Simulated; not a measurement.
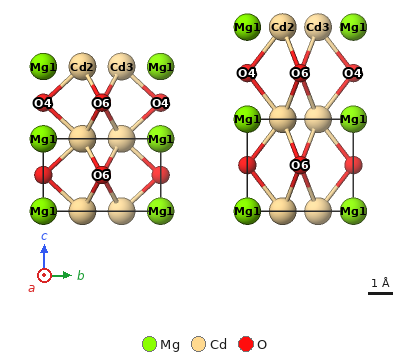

Two geometries of crystalline MgCd2O3 (a generated structure, set up in P6/mmm) (coarse preliminary run), drawn at one scale. One is the start of a relaxation, the other its converged end. A ball-and-stick model of the cell of the calculation, repeated 1 × 1 × 2 with one cell outlined, seen along the a axis.

Level of theory: DFT PBE, scalar-relativistic, plane waves, PAW. Set-up: plane-wave cutoff 420 eV; k-point mesh 6 × 6 × 4; occupations gaussian; smearing width 0.1 eV; collinear spin; cell and atoms relaxed; force threshold 0.04 eV/Å; at most 70 steps.

Question: Which one is relaxed?

Answer: The left one is the relaxed one. The energy falls by 512 meV per atom in 8 accepted moves (10 points after the start). All forces vanish by symmetry, so only the cell relaxes. Pressure: −4.67 GPa at the start and 0.23 GPa at the end. The SCF was repeated twice at an unchanged geometry on a basis and grid sized afresh for the cell, which shifted the energy by 12.4 meV per atom at most. No atom moves by more than 0.005 Å relative to the cell. Cell: a = b 5.249 → 5.805 Å (+10.6 %), c 3.944 → 3.100 Å (−21.4 %). Volume −3.9 %. Some distances before and after: Cd–O 2.487 → 2.283 Å. Among the angles between lasting bonds that change: O–Cd–O 104.9° → 85.5°, Cd–O–Cd 75.1° → 94.5°, Cd–O–Cd 104.9° → 85.5°. The space group stays P6/mmm (No. 191). The program noted that the starting moments weren't kept. Cost: 71 s on 1 thread of Intel(R) Xeon(R) 6975P-C (Granite Rapids), with other jobs on the host, peak memory 0.58 GiB.

Limits of the set-up: the k-point mesh may be coarse for a cell with partly filled bands.
